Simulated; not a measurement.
# HfS2 monolayer (1T) under uniaxial strain along the armchair direction, normal to a, with the width clamped, part 2 of 3

Wanted: the shifts of the zone-centre modes of HfS2 monolayer (1T) with strain.

DFT PBE, scalar-relativistic, plane waves, PAW; PAW set soft_1.

So far: The starting structure; Relaxation.

### 3. Tight relaxation

Phonons need small forces and stress, so the relaxation is finished with tight tolerances on 9×9×1 k points.

input.yaml reads:

```yaml
crystal:
  lattice:
    - [3.6523977563, 0.0, 0.0]
    - [-1.8261988781, 3.1630692417, 0.0]
    - [0.0, 0.0, 29.504]
  atoms:
    - { symbol: Hf, position: [0.0, 0.0, 0.3389370933] }
    - { symbol: S, position: [0.3333333333, 0.6666666667, 0.3879551057] }
    - { symbol: S, position: [0.6666666667, 0.3333333333, 0.2899190809] }
  periodic: [true, true, false]
kpoints:
  mp_grid: { grid: [9, 9, 1] }
hamiltonian:
  xc: pbe
  pseudopotentials: { kind: paw, paw: { folder: soft_1 } }
scf:
  occupations: { method: fixed }
output:
  forces: true
  stress: true
  eigenvalues: true
  write_density: true
  write_potential: true
  elf: true
  volumetric_format: npy
relax:
  adjacent_minimum: "off"
  f_tol: 0.001
  max_steps: 60
  cell: { stress_2d_tol: 0.002 }
```

Run with:

```sh
$ dft run input.yaml --threads 4 --pin off --max-ram 16384MiB --backend cpu --events-out ev --progress --plain --runs-dir out
```

Numbers of over 12 decimals in the logs are rounded to 6 here.

What it wrote:

```text
[...]
Crystal: 3 atoms, lattice volume = 340.853 Å³
Basis set: ecut = 420 eV, 6555 PW (Γ), exchange–correlation on 50×50×400 points (8 copies of the dense FFT grid, shifted against one another)
Bands: 23, of which v1, the nominal top of the filled ones, is band 19 counted from 1 (18 counted from 0)
Symmetry: 12 space group operations
[...]
k-points: 12 of 81
[...]
--- Relaxed structure (2 steps of the walk, 2 accepted, 1 SCFs on fresh bases) ---
[...]
cell:  # Å, volume = 340.7658 Å³
    - [3.651928, -2.8863842882974506e-11, 0]
    - [-1.825964, 3.162663, 0]
    - [0, 0, 29.504]
  atoms:
    - { symbol: Hf, position: [0, 0, 0.3389370933] }
    - { symbol: S, position: [0.333333, 0.666667, 0.387958] }
    - { symbol: S, position: [0.666667, 0.333333, 0.289916] }
[key lines of the parts left out:]
SCF converged after 10 iterations
Free energy (F): -17531.048047 eV
Fermi energy:    -6.405317 eV
P = ½ c Tr σ = 0.0007 N/m
```

The job ended after 6 s (4 threads of Arm Neoverse V2, shared host; peak memory 0.66 GiB; 22 s of CPU time).

Little changed from the start: no atom moved by 0.005 Å and no cell edge by 0.1 %.

Numbers from this step:

| Item | Value |
| --- | --- |
| gap on the k-mesh | 1.326 eV |
| area per atom | 3.85 Å² |

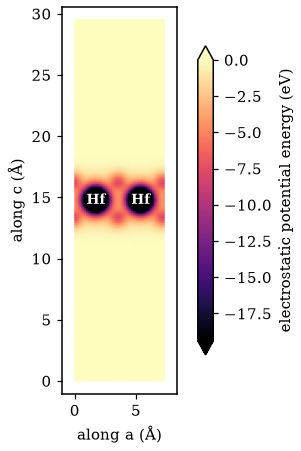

Electrostatic potential energy in the ac plane at fractional y = 0.000, with atoms of Hf within 0.2 Å of it. With pseudopotentials it is smooth inside the atoms' cores, unlike the true potential. The map starts off the cell's origin, so that atoms lie inside it.

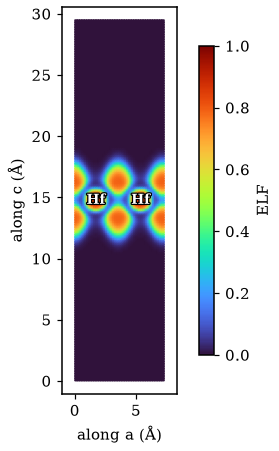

ELF in the ac plane at fractional y = 0.000, with atoms of Hf within 0.2 Å of it. It is the smooth field of the valence electrons, not physical close to the nuclei. The map starts off the cell's origin, so that atoms lie inside it.

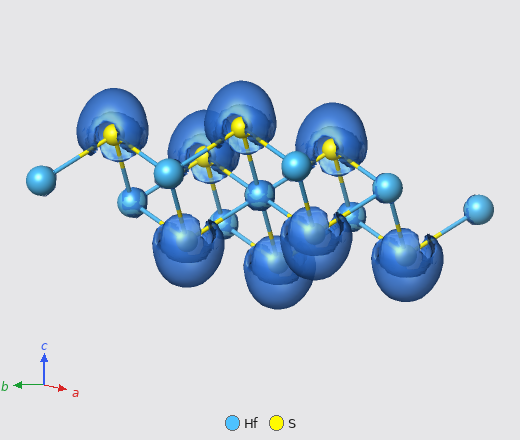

Surface of ELF = 0.84. 2×2×1 cells are drawn.

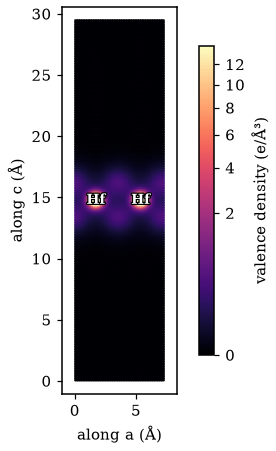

Valence density in the ac plane at fractional y = 0.000, with atoms of Hf within 0.2 Å of it. It is the smooth field of the valence electrons, not physical close to the nuclei. The map starts off the cell's origin, so that atoms lie inside it. The colour scale is stretched toward low values.

The largest force component left is 0.43 meV/Å, within the tolerances set.

### 4. Zone-centre response at rest

Phonons follow from the second derivative of the energy, found here by linear response.

The modes at rest are the reference of the series.

input.yaml, the sections that differ from step 3:

```yaml
crystal:
  lattice:
    - [3.6519282786, 0.0, 0.0]
    - [-1.8259641393, 3.1626626621, 0.0]
    - [0.0, 0.0, 29.504]
  atoms:
    - { symbol: Hf, position: [0.0, 0.0, 0.3389370933] }
    - { symbol: S, position: [0.3333333333, 0.6666666667, 0.3879577897] }
    - { symbol: S, position: [0.6666666667, 0.3333333333, 0.2899163969] }
  periodic: [true, true, false]
output:
  eigenvalues: true
phonons:
  method: dfpt
# kpoints, hamiltonian, scf: as in step 3
# relax: removed
```

What it wrote:

```text
Warning: crystal.symmetry: narrowed to the stabiliser of the run's FFT grids — unitary ops 12 → 6. A phonons.method: dfpt run fills in the rows of the dynamical matrix that it does not solve by its symmetry operations, which is exact only for operations that map its FFT grids onto themselves: filled in by any other, the frequencies could depend on the order in which like atoms are typed, or, by more than the grids' own error, on where the crystal sits among the grids' points. Excluded: 6 operations. The run can therefore solve more perturbations, solve them on more k-points, or both, and cost more. [rest of the remark cut]
[...]
Crystal: 3 atoms, lattice volume = 340.766 Å³
Basis set: ecut = 420 eV, 6543 PW (Γ), exchange–correlation on 50×50×400 points (8 copies of the dense FFT grid, shifted against one another)
Bands: 23, of which v1, the nominal top of the filled ones, is band 19 counted from 1 (18 counted from 0)
Symmetry: 12 space group operations
k-points: 25 of 81 (irreducible under 2 space group operations, time reversal used)
[...]
SCF iter   1: F=—  HF=-17531.973041 eV  |F-HF|=—  |Δ(HF+E_count)|=         —  Δρ=2.37e-2  dr2=3.15e0  ethr=3.10e-3  ⟨swp⟩=7.7  Hψ=3411  notcnv=0  defer=42
[...]
SCF iter  11: F=-17531.048047 eV  HF=-17531.048047 eV  |F-HF|=6.18e-11  |Δ(HF+E_count)|=  1.93e-10  Δρ=1.17e-7  dr2=4.40e-11  ethr=1.00e-12  ⟨swp⟩=20.6  Hψ=7338  notcnv=0
SCF 1 converged in 11 iterations: F = -17531.048047 eV  dr2 = 4.40e-11
[...]
DFPT response loops at Γ: preconditioner auto → none (the input reference at scf.mixing.eps_inf says where Resta's filter doesn't serve); β = 0.50; Broyden in place of MSR1
SCF converged after 11 iterations
Free energy (F): -17531.048047 eV
[...]
Internal energy: -17531.048047 eV  (E = F + TS)
E sigma→0 (E₀):  -17531.048047 eV
Fermi energy:    -6.405305 eV
[...]
--- Band table (eV; the first three rows and the last of 25) ---
  k-point 0: bands = [... 15 lower, -9.0040, -7.2329, -6.4053, -6.4053, -4.3328, -4.3328, -3.5881, -1.0928]
  k-point 1: bands = [... 15 lower, -8.9320, -7.2155, -6.9805, -6.7212, -4.3315, -3.9292, -3.3196, -1.3217]
  k-point 2: bands = [... 15 lower, -8.7857, -8.5032, -7.1988, -6.8468, -4.6210, -3.2351, -2.8326, -1.4897]
  k-point 24: bands = [... 15 lower, -8.9064, -8.5999, -8.3744, -7.3399, -3.8417, -3.4540, -2.2554, -1.2421]
--- Phonons (Γ-DFPT): 6 representative perturbations + reference, on 25 of 81 k-points (Σ response iterations 26) ---
  ASR residual: 1.553e-4 → 0.000e0 eV/Å²; symmetrization residual: 1.437e-5 eV/Å²
  The last average, over the group as it would stand without the narrowing to the FFT grids, took up to 8.978e-7 eV/Å² of the zone centre's force constants
  ASR residual per site (eV/Å²): 8.87e-5 1.51e-4 1.55e-4
  Γ frequencies (cm⁻¹): 0.00 0.00 0.00 141.36 141.36 250.03 250.03 313.17 314.17
  non-analytic LO–TO correction: not included (Born effective charges unavailable; polar crystals: no LO–TO splitting at Γ)
```

The job ended after 35 s (4 threads; peak memory 1.1 GiB; 2.2 min of CPU time).

The column dr2 measures how far the density is from self-consistency, as an energy; F and HF (Harris–Foulkes) agree once it is small.

Numbers from this step:

```
sum-rule residual before enforcement                    : 1.55e-4 eV/Å²
point group                                             : -3m
highest optical mode at the zone centre (no LO-TO term) : 314.2 cm⁻¹
lowest optical zone-centre mode                         : 141.4 cm⁻¹
```

Without the LO-TO term. Patterns of degenerate modes are one choice out of their space. Modes at Γ, with each element's share of the kinetic energy:

| mode | frequency (cm⁻¹) | symmetry | Hf % | S % |
| --- | --- | --- | --- | --- |
| 1 | 0.0 | acoustic | 74 | 26 |
| 2 | 0.0 | acoustic | 74 | 26 |
| 3 | 0.0 | acoustic | 74 | 26 |
| 4 | 141.4 | Eu | 26 | 74 |
| 5 | 141.4 | Eu | 26 | 74 |
| 6 | 250.0 | Eg | 0 | 100 |
| 7 | 250.0 | Eg | 0 | 100 |
| 8 | 313.2 | A2u | 26 | 74 |
| 9 | 314.2 | A1g | 0 | 100 |

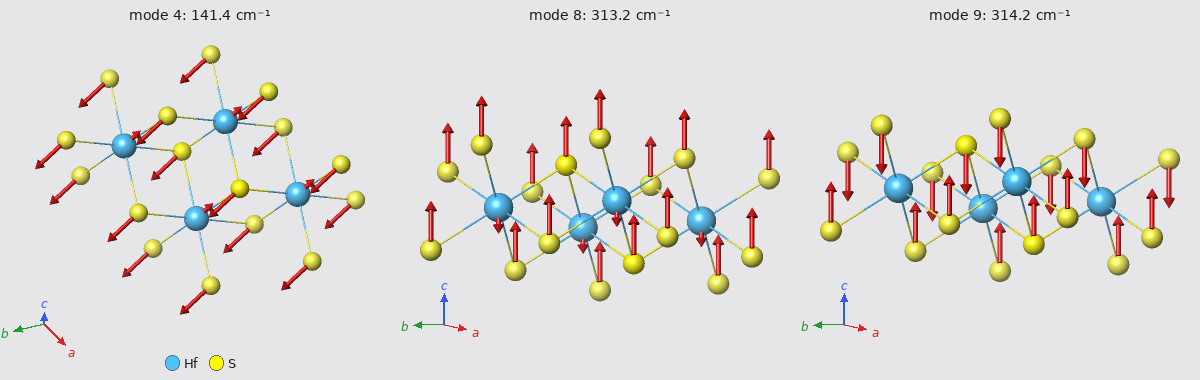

Displacement patterns of modes 4, 8 and 9 at Γ; arrows are exaggerated. Some periodic images of atoms are drawn too.

Before it was imposed, the acoustic sum rule was missed by 1.6e-4 eV/Å². Small misses are needed for a sound result but don't prove that mesh and cutoff are converged. The lowest optical mode is real, 141 cm⁻¹.

### 5. Relaxation of a member: uniaxial strain of +5 % along the armchair direction, normal to a, with the width clamped

The cell takes a uniaxial strain of +5 % along the armchair direction, normal to a, with the width clamped. The cell is held, and the atoms relax in it.

input.yaml reads:

```yaml
crystal:
  lattice:
    - [3.6519282786, 0.0, 0.0]
    - [-1.8259641393, 3.3207957951, 0.0]
    - [0.0, 0.0, 29.504]
  atoms:
    - { symbol: Hf, position: [0.0, 0.0, 0.3389370933] }
    - { symbol: S, position: [0.3310773071, 0.6621546141, 0.386824758] }
    - { symbol: S, position: [0.6689226929, 0.3378453859, 0.2910494286] }
  periodic: [true, true, false]
kpoints:
  mp_grid: { grid: [9, 9, 1] }
hamiltonian:
  xc: pbe
  pseudopotentials: { kind: paw, paw: { folder: soft_1 } }
scf:
  occupations: { method: gaussian, width: 0.02 }
output:
  forces: true
  stress: true
  eigenvalues: true
relax:
  adjacent_minimum: "off"
  f_tol: 0.001
  max_steps: 60
```

What it wrote:

```text
[...]
--- Relaxed structure (5 steps of the walk, 4 accepted, 0 SCFs on fresh bases) ---
  F+E_penalty+E_count = -17530.98133820 eV   max|allowed force component| = 5.919e-4 eV/Å
  cell:  # Å, volume = 357.8041 Å³
    - [3.6519282786, 0.0, 0.0]
    - [-1.8259641393, 3.3207957951, 0.0]
    - [0.0, 0.0, 29.504]
  atoms:
    - { symbol: Hf, position: [0, 0.0, 0.338937] }
    - { symbol: S, position: [0.330719, 0.661439, 0.386537] }
    - { symbol: S, position: [0.669281, 0.338561, 0.291337] }
[key lines of the parts left out:]
SCF converged after 4 iterations
Free energy (F): -17530.981338 eV
Fermi energy:    -5.711410 eV
P = ½ c Tr σ = -2.0582 N/m
```

Elapsed: 15 s, on 4 threads; peak memory 0.7 GiB.

Step by step:

| step | energy less that of the first step (eV) | largest force component (eV/Å) |
| --- | --- | --- |
| 1 | 0.0000 | 0.0883 |
| 2 | 0.0006 | 0.1219 |
| 3 | -0.0008 | 0.0015 |
| 4 | -0.0008 | 0.0015 |
| 5 | -0.0008 | 0.0006 |

Relaxation step 2 was tried and not accepted.

The run keeps the 4 symmetry operations that it works with, so distortions that break them were not tested.

The relaxed structure:

```xyz
3
Lattice="3.6519 0.0000 0.0000 -1.8260 3.3208 0.0000 0.0000 0.0000 29.5040" Properties=species:S:1:pos:R:3
Hf    0.0000    0.0000   10.0000
S     0.0000    2.1965   11.4044
S     1.8260    1.1243    8.5956
```

Numbers from this step:

```
gap on the k-mesh : 1.441 eV
area per atom     : 4.042 Å²
```

The largest force component left is 0.59 meV/Å.

### 6. Modes of this member: uniaxial strain of +5 % along the armchair direction, normal to a, with the width clamped

The zone-centre modes follow for uniaxial strain of +5 % along the armchair direction, normal to a, with the width clamped.

input.yaml, the sections that differ from step 5:

```yaml
crystal:
  lattice:
    - [3.6519282786, 0.0, 0.0]
    - [-1.8259641393, 3.3207957951, 0.0]
    - [0.0, 0.0, 29.504]
  atoms:
    - { symbol: Hf, position: [0.0, 0.0, 0.3389370933] }
    - { symbol: S, position: [0.3307194218, 0.6614388436, 0.3865374282] }
    - { symbol: S, position: [0.6692805782, 0.3385611564, 0.2913367584] }
  periodic: [true, true, false]
scf:
  occupations: { method: fixed }
output:
  eigenvalues: true
phonons:
  method: dfpt
# kpoints, hamiltonian: as in step 5
# relax: removed
```

What it wrote:

```text
[...]
Crystal: 3 atoms, lattice volume = 357.804 Å³
Basis set: ecut = 420 eV, 6975 PW (Γ), exchange–correlation on 54×54×400 points (8 copies of the dense FFT grid, shifted against one another)
Bands: 23, of which v1, the nominal top of the filled ones, is band 19 counted from 1 (18 counted from 0)
Symmetry: 4 space group operations
k-points: 25 of 81 (irreducible under 2 space group operations, time reversal used)
[...]
SCF iter   1: F=—  HF=-17532.001432 eV  |F-HF|=—  |Δ(HF+E_count)|=         —  Δρ=2.38e-2  dr2=3.52e0  ethr=3.10e-3  ⟨swp⟩=7.2  Hψ=3215  notcnv=0  defer=44
[...]
SCF iter  12: F=-17530.981338 eV  HF=-17530.981338 eV  |F-HF|=1.20e-10  |Δ(HF+E_count)|=  9.13e-10  Δρ=6.05e-8  dr2=7.90e-12  ethr=1.00e-12  ⟨swp⟩=21.6  Hψ=6406  notcnv=0
SCF 1 converged in 12 iterations: F = -17530.981338 eV  dr2 = 7.90e-12
[...]
SCF converged after 12 iterations
Free energy (F): -17530.981338 eV
[...]
Internal energy: -17530.981338 eV  (E = F + TS)
E sigma→0 (E₀):  -17530.981338 eV
Fermi energy:    -6.431704 eV
[...]
--- Band table (eV; the first three rows and the last of 25) ---
  k-point 0: bands = [... 15 lower, -9.0255, -7.1358, -6.6895, -6.4317, -4.6467, -4.2791, -3.6148, -1.1872]
  k-point 1: bands = [... 15 lower, -8.9535, -7.4425, -6.9322, -6.6887, -4.5444, -3.9389, -3.3383, -1.5015]
  k-point 2: bands = [... 15 lower, -8.7878, -8.5341, -7.1092, -6.8276, -4.7020, -3.3344, -2.8532, -1.7595]
  k-point 24: bands = [... 15 lower, -8.9276, -8.4553, -8.4453, -7.2951, -3.9786, -3.5723, -2.3542, -1.5083]
[...]
ASR residual: 1.316e-4 → 0.000e0 eV/Å²; symmetrization residual: 5.544e-6 eV/Å²
[...]
ASR residual per site (eV/Å²): 8.04e-5 1.20e-4 1.32e-4
  Γ frequencies (cm⁻¹): 0.00 0.00 0.00 119.46 138.83 242.02 252.08 297.07 301.07
[...]
```

Run time: 65 s. Hardware: 4 threads; peak memory 1.2 GiB.

This step gave:

| Item | Value |
| --- | --- |
| sum-rule residual before enforcement | 1.32e-4 eV/Å² |
| point group | 2/m |
| highest optical mode at the zone centre (no LO-TO term) | 301.1 cm⁻¹ |
| lowest optical zone-centre mode | 119.5 cm⁻¹ |

Without the LO-TO term. Patterns of degenerate modes are one choice out of their space. Modes at Γ, with each element's share of the kinetic energy:

| mode | frequency (cm⁻¹) | symmetry | Hf % | S % |
| --- | --- | --- | --- | --- |
| 1 | 0.0 | acoustic | 74 | 26 |
| 2 | 0.0 | acoustic | 74 | 26 |
| 3 | 0.0 | acoustic | 74 | 26 |
| 4 | 119.5 | Bu | 26 | 74 |
| 5 | 138.8 | Au | 26 | 74 |
| 6 | 242.0 | Ag | 0 | 100 |
| 7 | 252.1 | Bg | 0 | 100 |
| 8 | 297.1 | Bu | 26 | 74 |
| 9 | 301.1 | Ag | 0 | 100 |

The lowest optical mode is real, 119 cm⁻¹, and the highest lies at 301.1 cm⁻¹.

For the highest optical mode at the zone centre (no LO-TO term), step 4 gave 314 cm⁻¹; this run, with strain 5 %, gives 301 cm⁻¹ (-4 %).

### 7. Relaxation of a member: uniaxial strain of -3 % along the armchair direction, normal to a, with the width clamped

The cell takes a uniaxial strain of -3 % along the armchair direction, normal to a, with the width clamped. The cell is held, and the atoms relax in it.

input.yaml reads:

```yaml
crystal:
  lattice:
    - [3.6519282786, 0.0, 0.0]
    - [-1.8259641393, 3.0677827823, 0.0]
    - [0.0, 0.0, 29.504]
  atoms:
    - { symbol: Hf, position: [0.0, 0.0, 0.3389370933] }
    - { symbol: S, position: [0.3348953733, 0.6697907466, 0.3885168523] }
    - { symbol: S, position: [0.6651046267, 0.3302092534, 0.2893573343] }
  periodic: [true, true, false]
kpoints:
  mp_grid: { grid: [9, 9, 1] }
hamiltonian:
  xc: pbe
  pseudopotentials: { kind: paw, paw: { folder: soft_1 } }
scf:
  occupations: { method: gaussian, width: 0.02 }
output:
  forces: true
  stress: true
  eigenvalues: true
relax:
  adjacent_minimum: "off"
  f_tol: 0.001
  max_steps: 60
```

What it wrote:

```text
[...]
Crystal: 3 atoms, lattice volume = 330.543 Å³
Basis set: ecut = 420 eV, 6355 PW (Γ), exchange–correlation on 50×48×400 points (8 copies of the dense FFT grid, shifted against one another)
Bands: 23, of which v1, the nominal top of the filled ones, is band 19 counted from 1 (18 counted from 0)
Symmetry: 4 space group operations
[...]
--- Relaxed structure (4 steps of the walk, 4 accepted, 0 SCFs on fresh bases) ---
  F+E_penalty+E_count = -17531.02103004 eV   max|allowed force component| = 5.766e-5 eV/Å
  cell:  # Å, volume = 330.5428 Å³
    - [3.6519282786, 0.0, 0.0]
    - [-1.8259641393, 3.0677827823, 0.0]
    - [0.0, 0.0, 29.504]
  atoms:
    - { symbol: Hf, position: [0, 0, 0.3389370933] }
    - { symbol: S, position: [0.335782, 0.671563, 0.388793] }
    - { symbol: S, position: [0.664218, 0.328437, 0.289081] }
[key lines of the parts left out:]
SCF converged after 6 iterations
Free energy (F): -17531.021030 eV
Fermi energy:    -5.679586 eV
P = ½ c Tr σ = 1.5319 N/m
```

Elapsed: 12 s, on 4 threads; peak memory 0.66 GiB.

(Continued in part 3 of 3.)

[Logs are printed without paths, hosts, clocks, repeated set-up lines and the standing remarks that a program may print on its own settings, such as how far it seeks lower states.]

[Hosts, paths, dates, database ids (printed as entryN), source tags and the programs' standing remarks are cut or masked in the printed files.]
